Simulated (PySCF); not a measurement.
# C3H9MoO4 radical: EPR parameters

Wanted: EPR parameters for C3H9MoO4 radical (`C[O][Mo](=[O])([O]C)[O]C`).

Computed with PySCF 2.14.0 and routines of our own; the level stands in each step. Atoms count from 0.

### Step 1. The starting structure

17 atoms, charge 0, multiplicity 2; geometry from: GFN2-xTB.

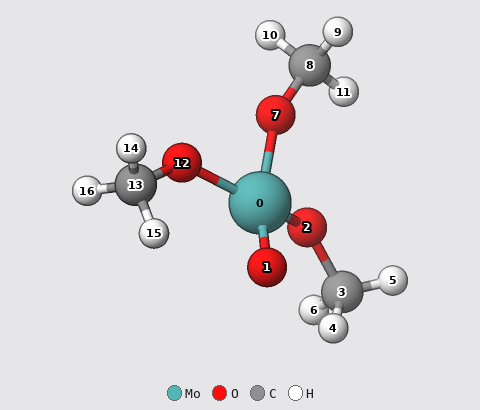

The starting geometry (molybdenum teal, oxygen red, carbon grey, hydrogen white); sticks join atoms by distance alone.

### Step 2. Relaxing the molecule at PBE0-D3(BJ)/def2-SVP

Job settings and geometry (Å):

```
{"job": {"xc": "PBE0", "basis": "def2-SVP", "d3": "d3bj", "grid": 1, "maxiter": 30, "shake": 0.03, "kind": "geom"}, "charge": 0, "multiplicity": 2}
Mo    -0.070000    -0.384270     0.276290
O      0.071600    -1.679790     1.163410
O      1.550650    -0.100690    -0.157770
C      2.891260    -0.814450    -0.034960
H      2.604020    -1.732240     0.566710
H      3.553600    -0.178550     0.430680
H      3.170830    -1.134750    -1.018960
O     -0.282850     1.424730    -0.152310
C      0.093880     2.713670    -0.309450
H     -0.208370     3.354520     0.484880
H     -0.370620     3.071810    -1.269810
H      1.214960     2.714730    -0.439240
O     -1.954500    -0.515550    -0.068720
C     -2.910420    -1.499050     0.128090
H     -3.740510    -1.097290     0.616450
H     -2.463690    -2.301150     0.727490
H     -3.178380    -1.842280    -0.882530
```

On the command line:

```sh
$ OMP_NUM_THREADS=1 python heavy_run.py task.json out
```

This one command runs all jobs of the session in turn.

Standard output:

```text
step   0  E = -488.04628810  max force = 0.182981
step   1  E = -488.09621477  max force = 0.071738
step   2  E = -488.10554091  max force = 0.042463
step   3  E = -488.11558600  max force = 0.017117
step   4  E = -488.12298986  max force = 0.012962
step   5  E = -488.12841977  max force = 0.011584
step   6  E = -488.12356688  max force = 0.031080
step   7  E = -488.13090992  max force = 0.013682
step   8  E = -488.13123212  max force = 0.010040
step   9  E = -488.13431812  max force = 0.004891
step  10  E = -488.13522098  max force = 0.008313
step  11  E = -488.13677218  max force = 0.005836
step  12  E = -488.13886972  max force = 0.004870
step  13  E = -488.13958914  max force = 0.006029
step  14  E = -488.14012040  max force = 0.005898
step  15  E = -488.14095341  max force = 0.002797
step  16  E = -488.14119068  max force = 0.001874
step  17  E = -488.14158483  max force = 0.004085
step  18  E = -488.14189426  max force = 0.004092
step  19  E = -488.14238995  max force = 0.001940
step  20  E = -488.14252474  max force = 0.000930
step  21  E = -488.14259274  max force = 0.001432
step  22  E = -488.14261325  max force = 0.001258
step  23  E = -488.14264566  max force = 0.001104
step  24  E = -488.14266292  max force = 0.000807
step  25  E = -488.14267912  max force = 0.000860
step  26  E = -488.14269230  max force = 0.001126
step  27  E = -488.14271283  max force = 0.001183
step  28  E = -488.14273398  max force = 0.000733
step  29  E = -488.14275449  max force = 0.000634
step  30  E = -488.14277841  max force = 0.000696
optimisation not converged
```

It took 14 min on 1 thread of AMD EPYC 7B13, shared host; peak memory 0.95 GiB.

Along the way: (the energy doesn't fall at every step)

```csv
step,energy from step 0 (eV),largest force component (eV/Å)
0,0.0000,9.4093
1,-1.3586,3.6889
2,-1.6124,2.1835
3,-1.8857,0.8802
4,-2.0872,0.6665
5,-2.2349,0.5957
6,-2.1029,1.5982
7,-2.3027,0.7036
8,-2.3114,0.5163
9,-2.3954,0.2515
10,-2.4200,0.4275
11,-2.4622,0.3001
12,-2.5193,0.2504
13,-2.5389,0.3100
14,-2.5533,0.3033
15,-2.5760,0.1438
16,-2.5824,0.0964
17,-2.5932,0.2101
18,-2.6016,0.2104
19,-2.6151,0.0998
20,-2.6187,0.0478
21,-2.6206,0.0736
22,-2.6211,0.0647
23,-2.6220,0.0568
24,-2.6225,0.0415
25,-2.6229,0.0442
26,-2.6233,0.0579
27,-2.6239,0.0608
28,-2.6244,0.0377
29,-2.6250,0.0326
30,-2.6256,0.0358
```

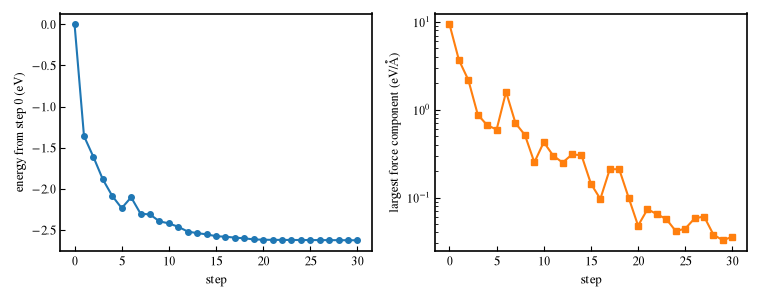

Energy and force, step by step.

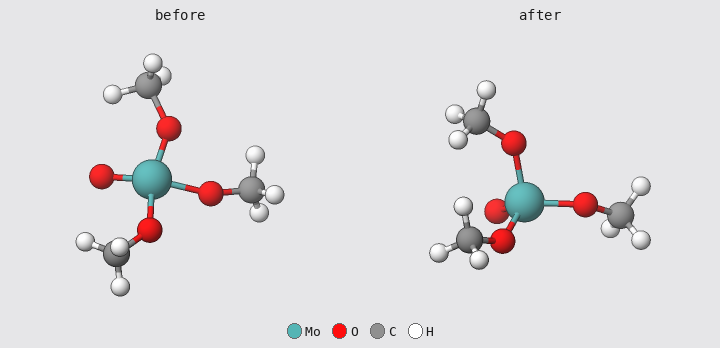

The geometry before (left) and after (right).

Distances of close pairs at the start and the end, largest changes first:

```csv
bond,before (Å),after (Å),change (Å)
Mo0–O2,1.702,1.877,+0.176
O2–C3,1.524,1.394,-0.130
Mo0–O1,1.577,1.676,+0.099
C3–H5,1.030,1.103,+0.073
C13–H14,1.044,1.103,+0.059
Mo0–O12,1.920,1.873,-0.048
O7–C8,1.352,1.396,+0.044
C8–H9,1.064,1.103,+0.038
```

The end geometry stands in the next job.

The optimisation stopped before it met its thresholds, so this geometry is not quite a stationary point, and what follows inherits that.

```csv
at the end point,value
point group (found at 0.08 Å tolerance),C1
"rotational constants (GHz, main isotopes)","1.712, 1.142, 0.916"
dipole moment (D),1.67
⟨S²⟩,0.753
```

### Step 3. EPR parameters: PBE0/pcH-1 Mo:dyall-v2z, spin–orbit

Job settings and geometry (Å):

```
{"job": {"kind": "hepr", "xc": "PBE0", "basis": {"default": "pcH-1", "Mo": "dyall-v2z"}, "rel": "so"}, "charge": 0, "multiplicity": 2}
Mo     0.042239     0.374815     0.581202
O      0.338704     0.182905     2.219214
O      1.502918    -0.458933    -0.253106
C      1.880051    -1.795487    -0.374492
H      2.399682    -2.141975     0.536523
H      2.568710    -1.900910    -1.229117
H      1.014031    -2.461165    -0.552409
O     -0.028579     1.999559    -0.365540
C      0.071339     3.349861    -0.024320
H     -0.796203     3.899808    -0.425575
H      0.985382     3.782692    -0.464803
H      0.105933     3.509213     1.068964
O     -1.610429    -0.437894     0.241593
C     -2.030140    -1.710391    -0.142398
H     -2.939428    -1.625876    -0.760388
H     -2.268972    -2.325653     0.742817
H     -1.263779    -2.241168    -0.737913
```

With the program's defaults for keys left out, this is: PBE0/pcH-1 Mo:dyall-v2z EPR parameters from three collinear SCF solutions, X2C with spin-orbit coupling, screened-nuclear two-electron part, Gaussian nuclei, gas phase.

Standard output:

```text
spin-free SCF
start: lowest of 5 solutions in x2c-SVPall, at 0.0000 0.0000 0.0000 0.0000 0.0000 Eh above it
final grid: 141208 points
cycle   1  E = -4468.7180300590  dE = -6.470e-01  |g| = 3.638e-01  |ddm| = 6.709e-01
cycle   2  E = -4468.7158608792  dE =  2.169e-03  |g| = 1.433e-01  |ddm| = 8.595e-02
cycle   3  E = -4468.7018884136  dE =  1.397e-02  |g| = 2.374e-01  |ddm| = 1.546e-01
cycle   4  E = -4468.7176601449  dE = -1.577e-02  |g| = 7.250e-02  |ddm| = 1.271e-01
cycle   5  E = -4468.7194197373  dE = -1.760e-03  |g| = 1.511e-02  |ddm| = 3.483e-02
cycle   6  E = -4468.7195049674  dE = -8.523e-05  |g| = 3.276e-03  |ddm| = 9.702e-03
cycle   7  E = -4468.7195085233  dE = -3.556e-06  |g| = 8.201e-04  |ddm| = 2.299e-03
cycle   8  E = -4468.7195087777  dE = -2.544e-07  |g| = 2.566e-04  |ddm| = 6.150e-04
cycle   9  E = -4468.7195088093  dE = -3.165e-08  |g| = 8.991e-05  |ddm| = 1.991e-04
cycle  10  E = -4468.7195088152  dE = -5.866e-09  |g| = 5.212e-05  |ddm| = 1.136e-04
converged SCF energy = -4468.7195088152
two-component SCF, magnetisation along principal axis 1
cycle   1  E = -4468.5028489011  dE = -4.469e+03  |FDS-SDF| = 4.837e+01
cycle   2  E = -4468.9816464242  dE = -4.788e-01  |FDS-SDF| = 1.789e-01
cycle   3  E = -4468.9818928062  dE = -2.464e-04  |FDS-SDF| = 6.731e-03
cycle   4  E = -4468.9819166870  dE = -2.388e-05  |FDS-SDF| = 4.987e-03
cycle   5  E = -4468.9819237010  dE = -7.014e-06  |FDS-SDF| = 3.669e-03
cycle   6  E = -4468.9819311196  dE = -7.419e-06  |FDS-SDF| = 2.105e-03
cycle   7  E = -4468.9819372557  dE = -6.136e-06  |FDS-SDF| = 1.277e-03
cycle   8  E = -4468.9819393757  dE = -2.120e-06  |FDS-SDF| = 7.219e-04
cycle   9  E = -4468.9819405536  dE = -1.178e-06  |FDS-SDF| = 3.137e-04
cycle  10  E = -4468.9819408520  dE = -2.984e-07  |FDS-SDF| = 2.160e-04
cycle  11  E = -4468.9819409679  dE = -1.158e-07  |FDS-SDF| = 1.162e-04
cycle  12  E = -4468.9819409993  dE = -3.141e-08  |FDS-SDF| = 1.011e-04
cycle  13  E = -4468.9819410178  dE = -1.851e-08  |FDS-SDF| = 5.439e-05
converged, E = -4468.9819410178
two-component SCF, magnetisation along principal axis 2
cycle   1  E = -4468.5028489010  dE = -4.469e+03  |FDS-SDF| = 4.837e+01
cycle   2  E = -4468.9816466806  dE = -4.788e-01  |FDS-SDF| = 1.789e-01
cycle   3  E = -4468.9818932173  dE = -2.465e-04  |FDS-SDF| = 6.733e-03
cycle   4  E = -4468.9819172088  dE = -2.399e-05  |FDS-SDF| = 4.989e-03
cycle   5  E = -4468.9819242588  dE = -7.050e-06  |FDS-SDF| = 3.671e-03
cycle   6  E = -4468.9819317116  dE = -7.453e-06  |FDS-SDF| = 2.108e-03
cycle   7  E = -4468.9819378723  dE = -6.161e-06  |FDS-SDF| = 1.278e-03
cycle   8  E = -4468.9819399838  dE = -2.112e-06  |FDS-SDF| = 7.194e-04
cycle   9  E = -4468.9819411337  dE = -1.150e-06  |FDS-SDF| = 3.081e-04
cycle  10  E = -4468.9819414140  dE = -2.804e-07  |FDS-SDF| = 2.114e-04
cycle  11  E = -4468.9819415219  dE = -1.079e-07  |FDS-SDF| = 1.136e-04
cycle  12  E = -4468.9819415513  dE = -2.934e-08  |FDS-SDF| = 9.861e-05
cycle  13  E = -4468.9819415689  dE = -1.761e-08  |FDS-SDF| = 5.311e-05
converged, E = -4468.9819415689
two-component SCF, magnetisation along principal axis 3
cycle   1  E = -4468.5028489011  dE = -4.469e+03  |FDS-SDF| = 4.837e+01
cycle   2  E = -4468.9816462288  dE = -4.788e-01  |FDS-SDF| = 1.789e-01
cycle   3  E = -4468.9818928769  dE = -2.466e-04  |FDS-SDF| = 6.737e-03
cycle   4  E = -4468.9819171987  dE = -2.432e-05  |FDS-SDF| = 4.998e-03
cycle   5  E = -4468.9819244770  dE = -7.278e-06  |FDS-SDF| = 3.683e-03
cycle   6  E = -4468.9819322436  dE = -7.767e-06  |FDS-SDF| = 2.129e-03
cycle   7  E = -4468.9819389363  dE = -6.693e-06  |FDS-SDF| = 1.312e-03
cycle   8  E = -4468.9819414209  dE = -2.485e-06  |FDS-SDF| = 7.712e-04
cycle   9  E = -4468.9819429705  dE = -1.550e-06  |FDS-SDF| = 3.656e-04
cycle  10  E = -4468.9819434553  dE = -4.847e-07  |FDS-SDF| = 2.608e-04
cycle  11  E = -4468.9819436662  dE = -2.110e-07  |FDS-SDF| = 1.486e-04
cycle  12  E = -4468.9819437326  dE = -6.637e-08  |FDS-SDF| = 1.318e-04
cycle  13  E = -4468.9819437673  dE = -3.467e-08  |FDS-SDF| = 7.003e-05
cycle  14  E = -4468.9819437817  dE = -1.442e-08  |FDS-SDF| = 4.155e-05
converged, E = -4468.9819437817

g tensor 1.89843 1.95782 1.96926   isotropic 1.94184

Hyperfine (MHz)
atom isotope      a_iso        A1        A2        A3
  0   95Mo      112.60      53.80      97.82     186.18
  1    17O        0.02     -14.28       5.26       9.07
  2    17O      -20.08     -40.13     -13.16      -6.96
  3    13C       31.89      29.40      29.91      36.35
  4     1H        0.17      -2.36      -2.00       4.86
  5     1H       -1.49      -3.44      -3.24       2.21
  6     1H        1.82      -1.59      -0.21       7.28
  7    17O       -2.12     -21.28       4.94       9.98
  8    13C        1.73       0.89       1.10       3.20
  9     1H       -1.77      -3.47      -3.11       1.29
 10     1H       -0.28      -2.10      -1.70       2.96
 11     1H        4.73       2.21       2.30       9.67
 12    17O      -23.45     -36.70     -18.92     -14.73
 13    13C       36.33      33.75      34.06      41.18
 14     1H       -2.20      -4.19      -3.88       1.48
 15     1H       -2.13      -4.50      -4.14       2.24
 16     1H       -0.29      -3.75      -2.09       4.96

Field gradients (au) and densities at the nuclei (bohr^-3)
atom        Vxx        Vyy        Vzz        centre      nuclear mean
  0 Mo     0.3944     0.5366    -0.9309      89400.916      87980.996
  1 O     -0.0564    -0.1226     0.1790        312.903        312.893
  2 O     -0.4653    -1.0507     1.5160        312.073        312.062
  3 C     -0.1694    -0.1992     0.3686        126.016        126.014
  4 H     -0.1253    -0.1459     0.2711          0.477          0.477
  5 H     -0.1278    -0.1481     0.2759          0.477          0.477
  6 H     -0.1216    -0.1483     0.2700          0.478          0.478
  7 O     -0.6701    -0.7733     1.4434        312.090        312.079
  8 C     -0.1837    -0.2024     0.3861        126.006        126.003
  9 H     -0.1272    -0.1478     0.2749          0.477          0.477
 10 H     -0.1268    -0.1474     0.2742          0.477          0.477
 11 H     -0.1203    -0.1481     0.2684          0.478          0.478
 12 O     -0.4849    -1.0391     1.5240        312.044        312.034
 13 C     -0.1730    -0.2000     0.3730        126.016        126.014
 14 H     -0.1276    -0.1480     0.2756          0.477          0.477
 15 H     -0.1260    -0.1461     0.2721          0.478          0.478
 16 H     -0.1221    -0.1481     0.2701          0.478          0.478
without picture change
  0 Mo                          -0.9637                    173380.852
```

Wall time 12 min (1 thread of AMD EPYC 7B13, shared host); peak memory 2.1 GiB.

Key values:

```csv
quantity,value
g(iso),1.9418
```

Mulliken spin populations:

Mo0 0.92; O1 -0.01; O2 0.03; C3 0.01; H4 0.00; H5 0.00; H6 0.01; O7 0.03; C8 0.00; H9 0.00; H10 0.00; H11 0.01; O12 0.01; C13 0.01; H14 0.00; H15 0.00; H16 0.00

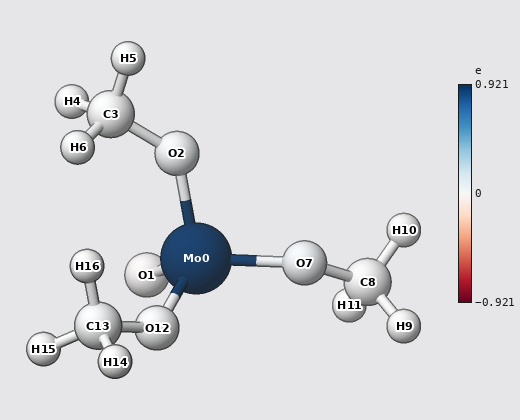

Mulliken spin populations, as colours on the atoms.

Orbitals, density, ELF and potential are computed afterwards from the orbital file.

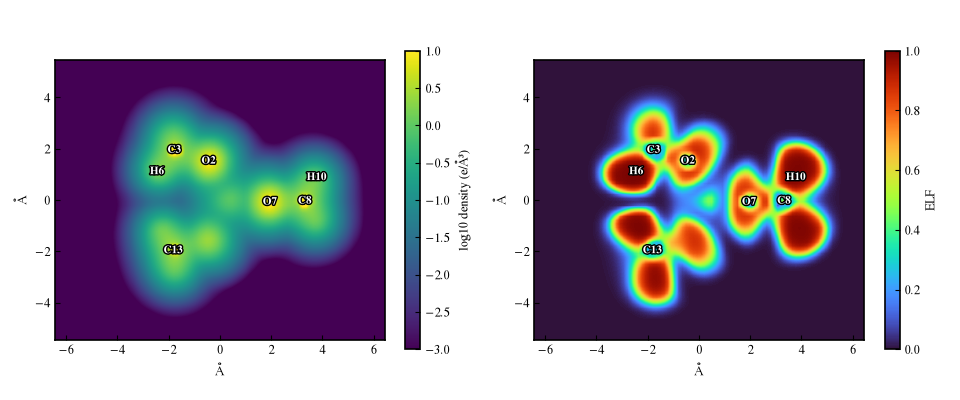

Density (left) and ELF (right) in a plane through or near 7 of the atoms.

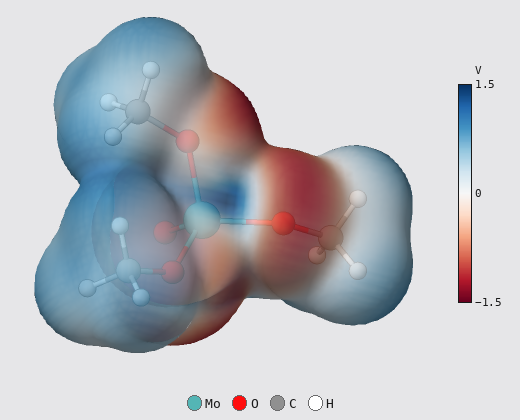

The potential that a unit positive charge feels on the 0.002 e/bohr³ surface, from -1.50 V near O1 to 1.42 V near Mo0.

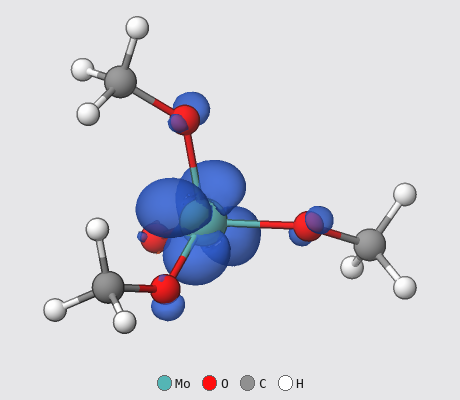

Spin density at ±0.07 e/Å³ (alpha excess blue, beta excess red).

### Step 4. What came out

```
                                            quantity                                          value
                                         point group                                             C1
                rotational constants (main isotopes)                           1.71, 1.14, 0.92 GHz
g(iso) (step 3, PBE0/pcH-1 Mo:dyall-v2z, spin–orbit)                                         1.9418
a(iso) (step 3, PBE0/pcH-1 Mo:dyall-v2z, spin–orbit)  95Mo Mo0 112.6, 13C C13 36.3, 13C C3 31.9 MHz
               surface potential, least and greatest                             -1.50 V and 1.42 V
```

The start was shaken at random, so part of the energy gained undoes that. The optimisation took 30 steps and gained 2.626 eV; among the close pairs (by a distance rule), Mo0–O2 changed most, from 1.702 to 1.877 Å. No frequency check was run at this level, so the end point may be a saddle.
